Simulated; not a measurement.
# Cd3HgTe4: properties of a relaxed candidate, part 2 of 2

Aim: for this structure of Cd3HgTe4, see how the gap depends on the level of theory.

DFT PBE, scalar-relativistic, plane waves, PAW.

## 3. Seeking the band edges over the whole zone (r2SCAN)

input.yaml

```yaml
crystal:
  lattice:
    - [6.6293392, 0.0, 0.0]
    - [0.0, 6.6293392, 0.0]
    - [0.0, 0.0, 6.6293392]
  atoms:
    - { symbol: Cd, position: [0.0, 0.5, 0.5] }
    - { symbol: Cd, position: [0.5, 0.0, 0.5] }
    - { symbol: Cd, position: [0.5, 0.5, 0.0] }
    - { symbol: Hg, position: [0.0, 0.0, 0.0] }
    - { symbol: Te, position: [0.749052, 0.749052, 0.250948] }
    - { symbol: Te, position: [0.749052, 0.250948, 0.749052] }
    - { symbol: Te, position: [0.250948, 0.749052, 0.749052] }
    - { symbol: Te, position: [0.250948, 0.250948, 0.250948] }
basis:
  ecutwfc: 500
kpoints:
  mp_grid: { grid: [6, 6, 6] }
  band_path: { path: [VBM, CBM], npoints: 2 }
hamiltonian:
  xc: r2scan
scf:
  occupations: { method: gaussian, width: 0.01 }
output:
  forces: false
  stress: false
  eigenvalues: true
checkpoint:
  read: start.run
  write: ck
  compress: false
  write_wavefunctions: false
  write_every: 100000
```

Run with:

```
dft run input.yaml --threads 4 --pin off --max-ram 8192MiB --backend cpu --events-out ev --progress --plain --runs-dir out
```

Standard output, cut to the lines that bear on the results:

```text
Warning: RAYON_NUM_THREADS=4 ignored (pool sized by the plan → 4); use --threads N
[...]
Pseudopotentials: kind: paw
Pseudopotential: Cd, paw, valence charge 20, recommended cutoff 500 eV (meta_gga), Cd.paw
Pseudopotential: Hg, paw, valence charge 20, recommended cutoff 500 eV (meta_gga), Hg.paw
Pseudopotential: Te, paw, valence charge 16, recommended cutoff 500 eV (meta_gga), Te.paw
Functional definition: r2SCAN
[...]
Crystal: 8 atoms, lattice volume = 291.347 Å³
Basis set: ecut = 500 eV, 7441 PW (Γ), exchange–correlation on 200×200×200 points (64 copies of the dense FFT grid, shifted against one another)
Bands: 87, of which v1, the nominal top of the filled ones, is band 72 counted from 1 (71 counted from 0)
Symmetry: 24 space group operations
Space group: P-43m (ITA 215), of the structure as read, at distance tolerance 6.6e-5 Å
k-points: 20 of 216 (time reversal used)
[...]
SCF iter   1: F=—  HF=-66615.407541 eV  |F-HF|=—  |Δ(HF+E_count)|=         —  Δρ=4.18e-6  dr2=5.02e-8  dr2_τ=2.06e-9  ethr=1.19e-7  ⟨swp⟩=4.5  Hψ=11792  notcnv=0
[...]
SCF iter   3: F=-66615.407167 eV  HF=-66615.407167 eV  |F-HF|=3.27e-9  |Δ(HF+E_count)|=   6.81e-9  Δρ=8.20e-7  dr2=3.23e-9  dr2_τ=6.32e-11  ethr=6.74e-12  ⟨swp⟩=1.1  Hψ=3958  notcnv=0
[...]
NSCF: frozen V_eff on 20 k-points
NSCF: frozen V_eff on 20 k-points
NSCF: frozen V_eff on 20 k-points
NSCF: frozen V_eff on 5 k-points
NSCF: frozen V_eff on 3 k-points
NSCF: frozen V_eff on 3 k-points
NSCF: frozen V_eff on 3 k-points
NSCF: frozen V_eff on 3 k-points
NSCF: frozen V_eff on 3 k-points
NSCF: frozen V_eff on 3 k-points
NSCF: frozen V_eff on 3 k-points
SCF converged after 3 iterations
Free energy (F): -66615.407167 eV
[...]
E sigma→0 (E₀):  -66615.407167 eV
Fermi energy:    6.838781 eV
[...]
--- Band table (eV; the first three rows and the last of 20) ---
[...]
```

It took 22 s on 4 threads of AMD EPYC 9R45 (Zen 5), shared host; peak memory 1.6 GiB.

start.run is the saved state of the run that this one goes on from.

## 4. Levels beside the edges (r2SCAN)

input.yaml: that of step 3 with these lines changed.

```diff
@@ -18,3 +18,2 @@
   mp_grid: { grid: [6, 6, 6] }
-  band_path: { path: [VBM, CBM], npoints: 2 }
 hamiltonian:
@@ -27,2 +26,35 @@
   eigenvalues: true
+  eigenstates:
+    kpoints:
+      - [0.0, 0.0, 0.0]
+      - [0.021101842, 0.0, 0.0]
+      - [-0.021101842, 0.0, 0.0]
+      - [0.0, 0.021101842, 0.0]
+      - [0.0, -0.021101842, 0.0]
+      - [0.0, 0.0, 0.021101842]
+      - [0.0, 0.0, -0.021101842]
+      - [0.014921256, 0.014921256, 0.0]
+      - [-0.014921256, -0.014921256, 0.0]
+      - [0.014921256, 0.0, 0.014921256]
+      - [-0.014921256, 0.0, -0.014921256]
+      - [0.0, 0.014921256, 0.014921256]
+      - [0.0, -0.014921256, -0.014921256]
+      - [0.012183154, 0.012183154, 0.012183154]
+      - [-0.012183154, -0.012183154, -0.012183154]
+      - [0.0, 0.0, 0.0]
+      - [0.021101842, 0.0, 0.0]
+      - [-0.021101842, 0.0, 0.0]
+      - [0.0, 0.021101842, 0.0]
+      - [0.0, -0.021101842, 0.0]
+      - [0.0, 0.0, 0.021101842]
+      - [0.0, 0.0, -0.021101842]
+      - [0.014921256, 0.014921256, 0.0]
+      - [-0.014921256, -0.014921256, 0.0]
+      - [0.014921256, 0.0, 0.014921256]
+      - [-0.014921256, 0.0, -0.014921256]
+      - [0.0, 0.014921256, 0.014921256]
+      - [0.0, -0.014921256, -0.014921256]
+      - [0.012183154, 0.012183154, 0.012183154]
+      - [-0.012183154, -0.012183154, -0.012183154]
+    e_range: [-2.100748, 2.100748]
 checkpoint:
```

Run with:

```
dft run input.yaml --threads 4 --pin off --max-ram 8192MiB --backend cpu --events-out ev --progress --plain --runs-dir out
```

Standard output, cut to the lines that bear on the results:

```text
[...]
NSCF: frozen V_eff on 30 k-points
SCF converged after 3 iterations
Free energy (F): -66615.407167 eV
[...]
E sigma→0 (E₀):  -66615.407167 eV
Fermi energy:    6.838781 eV
[...]
--- Band table (eV; the first three rows and the last of 20) ---
[...]
```

Run time: 19 s. Hardware: 4 threads of AMD EPYC 9R45 (Zen 5), shared host; peak memory 1.7 GiB.

The search puts the valence top at k = (0.000, 0.000, 0.000) and the conduction bottom at (0.000, 0.000, 0.000), 0.60 eV apart.

Effective masses from the curvature, by central differences over 0.02 1/Å, in electron masses along Cartesian directions (n/a: flat, of the wrong sign, or not an extremum):

| carrier | band | x | y | z | [110] | [101] | [011] | [111] |
| --- | --- | --- | --- | --- | --- | --- | --- | --- |
| hole | 72 | 0.55 | 0.55 | 0.55 | 2.65 | 2.65 | 2.65 | 1.17 |
| hole | 71 | 0.55 | 0.55 | 0.55 | 0.55 | 0.55 | 0.55 | 1.17 |
| hole | 70 | 0.06 | 0.06 | 0.06 | 0.05 | 0.05 | 0.05 | 0.05 |
| electron | 73 | 0.06 | 0.06 | 0.06 | 0.06 | 0.06 | 0.06 | 0.06 |

Spin-orbit coupling is left out. With atoms this heavy it can split or remix the bands at the edges, so these masses can change.

## 5. Comparison of the levels of theory

| level | gap (eV) | pressure (GPa) | CPU time | against the first |
| --- | --- | --- | --- | --- |
| PBE | 0.18 | 0.0 | 2.3 min | × 1 |
| r2SCAN | 0.60 | -1.2 | 3.3 min | × 1.4 |

All at the geometry relaxed with the first.

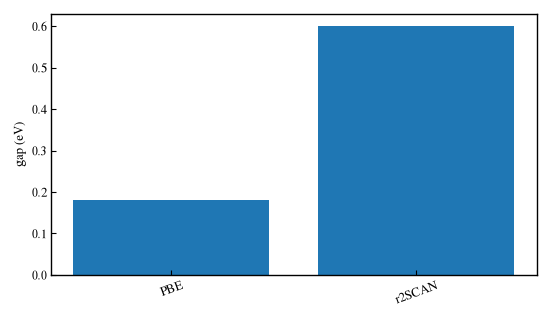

The gap at each level.

## 6. Results

This closing draws on all 2 parts.

| quantity | value |
| --- | --- |
| gap (r2SCAN) | 0.60 eV, direct on the path |
| Bader charges (r2SCAN) | Cd +0.62, Hg +0.22, Te -0.52 e |
| gap over the zone (r2SCAN) | 0.60 eV, direct |
| valence top, conduction bottom (fractional k) (r2SCAN) | (0.000, 0.000, 0.000), (0.000, 0.000, 0.000) |
| hole masses (r2SCAN) | 0.05 to 2.65 m0 along the directions sampled |
| electron masses (r2SCAN) | 0.06 to 0.06 m0 along the directions sampled |

What this shows: The gap runs from 0.18 eV with PBE to 0.60 eV with r2SCAN. At this fixed cell r2SCAN gives -1.2 GPa, so it would relax to a smaller volume. Spin-orbit coupling is left out, which matters for the bands of Hg, Te.
